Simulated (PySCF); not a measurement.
Run report: C8H9B, geometry relaxation

System: C8H9B, SMILES B1[C@@H]2C=C[C@@H]3[C@H]1[C@@H]3C=C2.
Method: B3LYP-D3(BJ)/def2-SVP geometry optimisation from the GFN2-xTB point and Hessian, gas phase (PySCF 2.14.0).

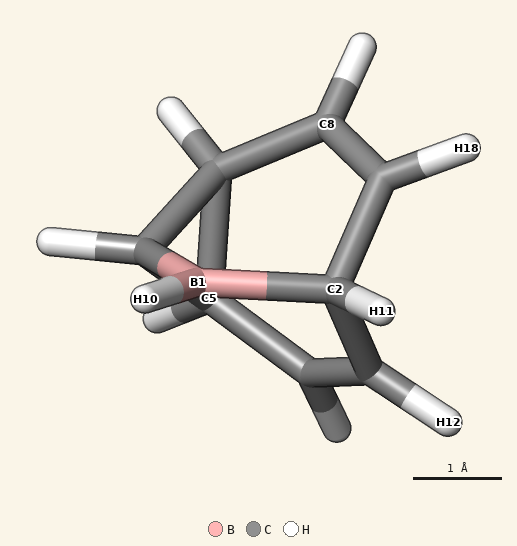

*The input geometry (stick view, seen at a tilt; atoms are numbered from 1 in the order of the input).*

Bond lengths as drawn: B–C 1.53 to 1.58 Å, B–H 1.17 Å, C–C 1.33 to 1.53 Å and C–H 1.08 to 1.09 Å.

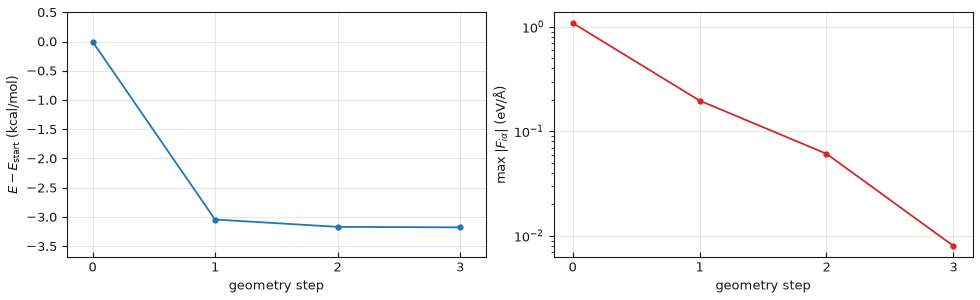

*Progress of the relaxation, step by step (steps are counted from 0).*

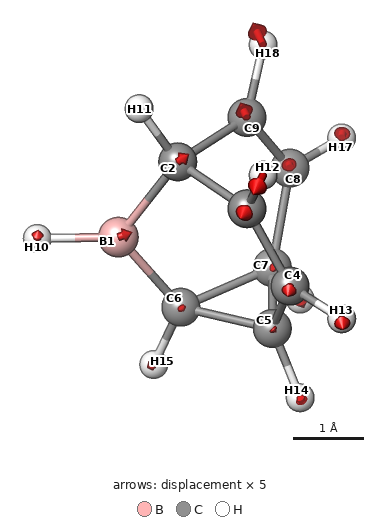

*The starting structure with the displacements as red arrows, magnified 5 times (ball-and-stick view, seen at an oblique angle). The two geometries are laid on each other by the best rigid fit.*

The energy falls by 3.18 kcal/mol in 3 geometry steps. The largest force component goes from 1.1 to 0.008 eV/Å. The largest moves after the best rigid fit, 0.11 Å, are those of H12 and H18. Largest moves by element: H 0.11 Å, C 0.07 Å, B 0.04 Å. Among the contacts that change: B1–H10 1.168 → 1.206 Å, C4–C5 1.460 → 1.481 Å, C5–C7 1.521 → 1.537 Å, C2–C3 1.513 → 1.529 Å. Among the angles that change: C3–C2–C9 97.5° → 103.7°, B1–C2–C3 110.1° → 107.9°, C2–B1–C6 111.2° → 113.3°. (Atoms are counted from 1 in the order of the input.)

The input and output of the run follow.

The input:
```
{"job": {"xc": "B3LYP", "basis": "def2-SVP", "kind": "refine"}, "charge": 0, "multiplicity": 1}
B      0.531286    -0.375284     1.555943
C      1.394028     0.293073     0.413221
C      1.330509    -0.545075    -0.844678
C      0.196602    -1.144532    -1.201461
C     -1.018808    -1.018786    -0.401546
C     -0.894734    -0.656179     1.079478
C     -1.450296     0.358620     0.078608
C     -0.638320     1.520613    -0.272711
C      0.684972     1.515477    -0.126926
H      0.939148    -0.619309     2.622512
H      2.429218     0.531591     0.659921
H      2.211904    -0.587630    -1.467205
H      0.126137    -1.711727    -2.118320
H     -1.822271    -1.695227    -0.668441
H     -1.646784    -1.112504     1.712535
H     -2.519749     0.531099     0.107155
H     -1.152973     2.371119    -0.695925
H      1.291372     2.350979    -0.443818
```

The first line tells a small driver script what to run in PySCF; the rest is the geometry in Å.

Run as:
```bash
OMP_NUM_THREADS=1 python <driver script> task.json out
```

Log:
```
step      E/eV     max force
  0     -9111.50525   1.1650
  1     -9111.63723   0.2194
  2     -9111.64269   0.0676
  3     -9111.64305   0.0100
```

Trajectory as extended XYZ (Å, eV, eV/Å), 4 frames, from step=0 to step=3:
```
18
Properties=species:S:1:pos:R:3:forces:R:3 step=0 energy=-9111.50525
B     0.5313   -0.3753    1.5559   -0.2900   0.2880  -1.0910
C     1.3940    0.2931    0.4132    0.1730   0.0740  -0.0550
C     1.3305   -0.5451   -0.8447    0.4870  -0.3650   0.2550
C     0.1966   -1.1445   -1.2015   -0.2230  -0.4160  -0.1160
C    -1.0188   -1.0188   -0.4015    0.0840  -0.2150  -0.0440
C    -0.8947   -0.6562    1.0795   -0.1860  -0.1600   0.2940
C    -1.4503    0.3586    0.0786   -0.0480   0.2040   0.1000
C    -0.6383    1.5206   -0.2727   -0.4230   0.2160   0.1020
C     0.6850    1.5155   -0.1269    0.2650   0.3400   0.5000
H     0.9391   -0.6193    2.6225    0.3340  -0.1940   0.8590
H     2.4292    0.5316    0.6599    0.2140   0.0100   0.1630
H     2.2119   -0.5876   -1.4672    0.3870  -0.0410  -0.3330
H     0.1261   -1.7117   -2.1183    0.0090  -0.1320  -0.4590
H    -1.8223   -1.6952   -0.6684   -0.3140  -0.1940   0.0060
H    -1.6468   -1.1125    1.7125   -0.2070  -0.1420   0.2230
H    -2.5197    0.5311    0.1072   -0.3630  -0.0400   0.0610
H    -1.1530    2.3711   -0.6959   -0.1420   0.3510  -0.2900
H     1.2914    2.3510   -0.4438    0.2430   0.4160  -0.1740
18
Properties=species:S:1:pos:R:3:forces:R:3 step=1 energy=-9111.63723
B     0.5308   -0.3631    1.5201    0.0310   0.0630  -0.1520
C     1.4028    0.3087    0.3765    0.0500  -0.0200   0.1020
C     1.3607   -0.6063   -0.8452    0.1160   0.1810   0.0440
C     0.2075   -1.1825   -1.2074   -0.1130  -0.1580  -0.0600
C    -1.0247   -1.0233   -0.4088   -0.0360  -0.0820  -0.0270
C    -0.9088   -0.6600    1.0782   -0.0050  -0.0010   0.0000
C    -1.4588    0.3626    0.0741   -0.0770   0.0480   0.0190
C    -0.6498    1.5538   -0.2542   -0.1860   0.0770   0.0210
C     0.6787    1.5705   -0.0870    0.1970  -0.0820  -0.0470
H     0.9599   -0.6098    2.6130    0.0600  -0.0240   0.1230
H     2.4391    0.5373    0.6522    0.0280  -0.0180   0.0770
H     2.2518   -0.6790   -1.4713    0.0650  -0.0370  -0.0500
H     0.1319   -1.7454   -2.1388    0.0120  -0.0480  -0.0760
H    -1.8450   -1.6965   -0.6668   -0.0500  -0.0240  -0.0030
H    -1.6536   -1.1198    1.7282   -0.0350  -0.0330   0.0630
H    -2.5392    0.5194    0.1051   -0.0550  -0.0090   0.0030
H    -1.1691    2.4073   -0.6920   -0.0280   0.0800  -0.0310
H     1.2771    2.4325   -0.3876    0.0250   0.0860  -0.0080
18
Properties=species:S:1:pos:R:3:forces:R:3 step=2 energy=-9111.64269
B     0.5315   -0.3612    1.5151   -0.0010  -0.0110   0.0290
C     1.4070    0.3094    0.3780    0.0040   0.0090  -0.0210
C     1.3615   -0.6000   -0.8494    0.0230  -0.0610  -0.0180
C     0.2086   -1.1914   -1.2081    0.0170   0.0360  -0.0150
C    -1.0275   -1.0273   -0.4110   -0.0140  -0.0240   0.0060
C    -0.9116   -0.6604    1.0769   -0.0020  -0.0020   0.0030
C    -1.4636    0.3649    0.0741   -0.0230   0.0050   0.0160
C    -0.6535    1.5603   -0.2495    0.0290  -0.0050  -0.0290
C     0.6819    1.5694   -0.0937   -0.0150   0.0610   0.0240
H     0.9656   -0.6084    2.6139   -0.0110   0.0050  -0.0240
H     2.4420    0.5323    0.6690   -0.0170  -0.0020  -0.0100
H     2.2545   -0.6823   -1.4775   -0.0200   0.0100   0.0170
H     0.1393   -1.7553   -2.1424    0.0010  -0.0020   0.0160
H    -1.8534   -1.6971   -0.6676    0.0110   0.0050   0.0000
H    -1.6521   -1.1217    1.7353    0.0140   0.0080  -0.0110
H    -2.5467    0.5160    0.1034    0.0110   0.0020  -0.0010
H    -1.1686    2.4195   -0.6881    0.0020  -0.0080   0.0140
H     1.2765    2.4396   -0.3900   -0.0090  -0.0260   0.0050
18
Properties=species:S:1:pos:R:3:forces:R:3 step=3 energy=-9111.64305
B     0.5319   -0.3605    1.5136    0.0000   0.0010  -0.0030
C     1.4064    0.3103    0.3750    0.0020   0.0010   0.0000
C     1.3628   -0.6041   -0.8495   -0.0060   0.0080  -0.0010
C     0.2087   -1.1914   -1.2093    0.0040   0.0000   0.0030
C    -1.0281   -1.0270   -0.4120    0.0070   0.0010   0.0010
C    -0.9111   -0.6598    1.0755   -0.0050  -0.0020   0.0000
C    -1.4642    0.3650    0.0730    0.0060   0.0020   0.0020
C    -0.6537    1.5611   -0.2505    0.0030   0.0000   0.0030
C     0.6808    1.5727   -0.0912   -0.0010  -0.0070  -0.0060
H     0.9660   -0.6074    2.6113   -0.0010   0.0000  -0.0010
H     2.4411    0.5333    0.6653   -0.0010   0.0000  -0.0010
H     2.2564   -0.6883   -1.4751   -0.0020   0.0000   0.0030
H     0.1400   -1.7613   -2.1396   -0.0010   0.0000  -0.0010
H    -1.8529   -1.6975   -0.6687   -0.0010  -0.0020   0.0000
H    -1.6507   -1.1210    1.7343    0.0020   0.0010  -0.0020
H    -2.5467    0.5171    0.1028   -0.0020   0.0000   0.0000
H    -1.1706    2.4221   -0.6823   -0.0010  -0.0010  -0.0010
H     1.2754    2.4430   -0.3844   -0.0020  -0.0020   0.0030
```

Summary:

- outcome: converged
- total energy: −334.846709 hartree
- hardware: 1 CPU thread, shared host
- wall time: 67 s
- peak memory: 0.69 GiB

Hardware used: one thread of Intel Xeon Platinum 8581C. The machine was shared with other jobs.
